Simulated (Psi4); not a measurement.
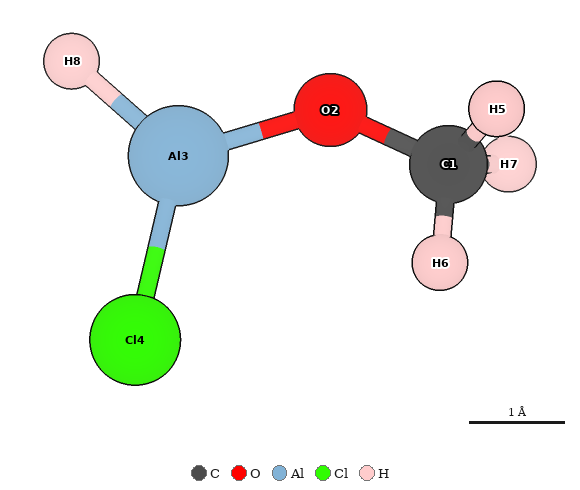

Figure 1. The structure as given in the input (ball-and-stick view, seen at a tilt; atoms are numbered from 1 in the order of the input). Sticks mark near contacts. Bond lengths as drawn: Al–Cl 2.10 Å, Al–H 1.56 Å, Al–O 1.67 Å, C–H 1.09 to 1.10 Å and C–O 1.40 Å.

**CH$_{4}$AlClO: single-point calculation**

- system: CH$_{4}$AlClO, multiplicity 3
- method: SVWN5/6-31G*, UKS (Psi4 1.11)

The run did not end well. The geometry is that of the parent species in another charge or spin state. The geometry comes from this level: PBE0-D4/def2-TZVP.

### The program's output
```
Psi4 1.11 release

   => Loading Basis Set <=

    Name: 6-31G*
    Role: ORBITAL
    Keyword: BASIS

         ---------------------------------------------------------
                                   SCF
                              UKS Reference
                        1 Threads,   2098 MiB Core
         ---------------------------------------------------------

  ==> Geometry <==

    Molecular point group: c1
    Full point group: C1

    Geometry (in Angstrom), charge = 0, multiplicity = 3:

       Center              X                  Y                   Z               Mass
    ------------   -----------------  -----------------  -----------------  -----------------
         C            0.645221115826     2.242235164081     0.308877892942    12.000000000000
         O            1.158321115826     1.043635164081    -0.200122107058    15.994914619570
         AL           0.616421115826    -0.528064835919    -0.380722107058    26.981538530000
         CL          -1.315978884174    -1.016164835919     0.270277892942    34.968852682000
         H            0.631421115826     3.004035164081    -0.476622107058     1.007825032230
         H           -0.373478884174     2.127835164081     0.695877892942     1.007825032230
         H            1.283221115826     2.604235164081     1.120877892942     1.007825032230
         H            1.551021115826    -1.601664835919    -1.027022107058     1.007825032230

  Running in c1 symmetry.

  Rotational constants: A =      0.30895  B =      0.08236  C =      0.06583 [cm^-1]
  Rotational constants: A =   9262.11632  B =   2469.22418  C =   1973.56601 [MHz]
  Nuclear repulsion =  196.040773346777712

  Charge       = 0
  Multiplicity = 3
  Electrons    = 48
  Nalpha       = 25
  Nbeta        = 23

  ==> Algorithm <==

  SCF Algorithm Type is PK.
  DIIS enabled.
  MOM disabled.
  Fractional occupation disabled.
  Guess Type is SAD.
  Energy threshold   = 1.00e-09
  Density threshold  = 1.00e-06
  Integral threshold = 1.00e-12

  ==> Primary Basis <==

  Basis Set: 6-31G*
    Blend: 6-31G*
    Number of shells: 36
    Number of basis functions: 72
    Number of Cartesian functions: 76
    Spherical Harmonics?: true
    Max angular momentum: 2

  ==> DFT Potential <==

   => LibXC <=

    Version 7.1.2

   => Composite Functional: SVWN5 <=

    Slater exchange
    Vosko, Wilk & Nusair (VWN5)

    Deriv               =              1
    GGA                 =          FALSE
    Meta                =          FALSE

    Exchange Hybrid     =          FALSE
    MP2 Hybrid          =          FALSE

   => Exchange Functionals <=

    1.0000         XC_LDA_X

   => Correlation Functionals <=

    1.0000     XC_LDA_C_VWN

   => LibXC Density Thresholds  <==

    XC_LDA_C_VWN:  1.00E-15
    XC_LDA_X:  1.00E-15

   => Molecular Quadrature <=

    Radial Scheme          =       TREUTLER
    Pruning Scheme         =           NONE
    Nuclear Scheme         =       TREUTLER

    Blocking Scheme        =         OCTREE
    BS radius alpha        =              1
    Pruning alpha          =              1
    Radial Points          =             99
    Spherical Points       =            590
    Total Points           =         443943
    Total Blocks           =           3199
    Max Points             =            256
    Max Functions          =             71
    Weights Tolerance      =       1.00E-15

  ==> Integral Setup <==

  Using in-core PK algorithm.
   Calculation information:
      Number of atoms:                   8
      Number of AO shells:              36
      Number of primitives:            100
      Number of atomic orbitals:        76
      Number of basis functions:        72

      Integral cutoff                 1.00e-12
      Number of threads:                 1

  Performing in-core PK
  Using 6909012 doubles for integral storage.
  We computed 193302 shell quartets total.
  Whereas there are 222111 unique shell quartets.

  ==> DiskJK: Disk-Based J/K Matrices <==

    J tasked:                  Yes
    K tasked:                   No
    wK tasked:                  No
    Memory [MiB]:             1393
    Schwarz Cutoff:          1E-12

  Cached 100.0% of DFT collocation blocks in 0.176 [GiB].

  Minimum eigenvalue in the overlap matrix is 1.3657905634E-02.
  Reciprocal condition number of the overlap matrix is 2.9104642180E-03.
    Using symmetric orthogonalization.

  ==> Pre-Iterations <==

  SCF Guess: Superposition of Atomic Densities via on-the-fly atomic UHF (no occupation information).

   -------------------------
    Irrep   Nso     Nmo
   -------------------------
     A         72      72
   -------------------------
    Total      72      72
   -------------------------

  ==> Iterations <==

                        Total Energy        Delta E     RMS |[F,P]|

   @UKS iter SAD:  -814.48418601932565   -8.14484e+02   0.00000e+00
   @UKS iter   1:  -814.30916724294593    1.75019e-01   1.19698e-02 DIIS/ADIIS
   @UKS iter   2:  -810.12138552065107    4.18778e+00   3.53836e-02 DIIS/ADIIS
   @UKS iter   3:  -814.50195951274645   -4.38057e+00   6.19661e-03 DIIS/ADIIS
   @UKS iter   4:  -814.51292539694248   -1.09659e-02   8.44383e-03 DIIS/ADIIS
   @UKS iter   5:  -814.68619545272816   -1.73270e-01   3.73722e-03 DIIS/ADIIS
   @UKS iter   6:  -814.66022750355626    2.59679e-02   4.06181e-03 DIIS/ADIIS
   @UKS iter   7:  -814.70444351133597   -4.42160e-02   3.07332e-03 DIIS/ADIIS
   @UKS iter   8:  -814.72817569647066   -2.37322e-02   1.91910e-03 DIIS/ADIIS
   @UKS iter   9:  -814.66130712698100    6.68686e-02   3.83563e-03 DIIS/ADIIS
[... 81 lines of further cycles ...]
   @UKS iter  91:  -814.66018709138064    6.87831e-02   3.79918e-03 DIIS/ADIIS
   @UKS iter  92:  -814.65973435690012    4.52734e-04   3.84089e-03 DIIS/ADIIS
   @UKS iter  93:  -814.66103879739160   -1.30444e-03   3.80922e-03 DIIS/ADIIS
   @UKS iter  94:  -814.67550961931249   -1.44708e-02   3.49108e-03 DIIS/ADIIS
   @UKS iter  95:  -814.68449469033317   -8.98507e-03   3.71073e-03 DIIS/ADIIS
   @UKS iter  96:  -814.68406720383155    4.27487e-04   3.67479e-03 DIIS/ADIIS
   @UKS iter  97:  -814.68012804066768    3.93916e-03   3.85822e-03 DIIS/ADIIS
   @UKS iter  98:  -814.67798833148765    2.13971e-03   3.94238e-03 DIIS/ADIIS
   @UKS iter  99:  -814.71822085004715   -4.02325e-02   2.51274e-03 DIIS/ADIIS
   @UKS iter 100:  -814.68913603288911    2.90848e-02   3.54950e-03 DIIS/ADIIS

PsiException: Could not converge SCF iterations in 100 iterations.

  Failed to converge.

psi4.driver.p4util.exceptions.SCFConvergenceError: Could not converge SCF iterations in 100 iterations.

Printing out the relevant lines from the Psithon --> Python processed input file:
    core.set_global_option("DFT_RADIAL_POINTS", 99)
    core.set_global_option("DFT_SPHERICAL_POINTS", 590)
    core.set_global_option("MAXITER", 100)
    core.set_global_option("SOSCF", "true")
    core.set_global_option("SOSCF_START_CONVERGENCE", 0.001)
--> energy('scf', dft_functional={"name": "SVWN5", "x_functionals": {"LDA_X": {}}, "c_functionals": {"LDA_C_VWN": {}}})
    print_variables()

!-------------------------------------------------------!
!                                                       !
!  Could not converge SCF iterations in 100 iterations. !
!                                                       !
!-------------------------------------------------------!

    Psi4 run time: 0:01:52.02
```

This output came from the following input.

### The input (job.inp)
```
memory 2200 mb

molecule {
  0 3
  C      0.132200     1.250600     0.263000
  O      0.645300     0.052000    -0.246000
  Al     0.103400    -1.519700    -0.426600
  Cl    -1.829000    -2.007800     0.224400
  H      0.118400     2.012400    -0.522500
  H     -0.886500     1.136200     0.650000
  H      0.770200     1.612600     1.075000
  H      1.038000    -2.593300    -1.072900
  units angstrom
  symmetry c1
}

set globals {
  basis                   6-31G*
  reference               uks
  puream                  true
  e_convergence           1e-09
  d_convergence           1e-06
  scf_type                pk
  dft_radial_points       99
  dft_spherical_points    590
  maxiter                 100
  soscf                   true
  soscf_start_convergence 0.001
}

energy('scf', dft_functional={"name": "SVWN5", "x_functionals": {"LDA_X": {}}, "c_functionals": {"LDA_C_VWN": {}}})
print_variables()
```

Launch command:
```bash
psi4 job.inp job.out -n 1
```

### What the run reported

```tsv
quantity	value
outcome	not converged
hardware	1 thread of AMD EPYC (Zen 3), 128 GiB of memory available, shared host
wall time	1.9 min
peak memory	0.46 GiB
```

### Diagnosis

The run did not converge: “Could not converge SCF iterations in 100 iterations.” Its last values are not results.
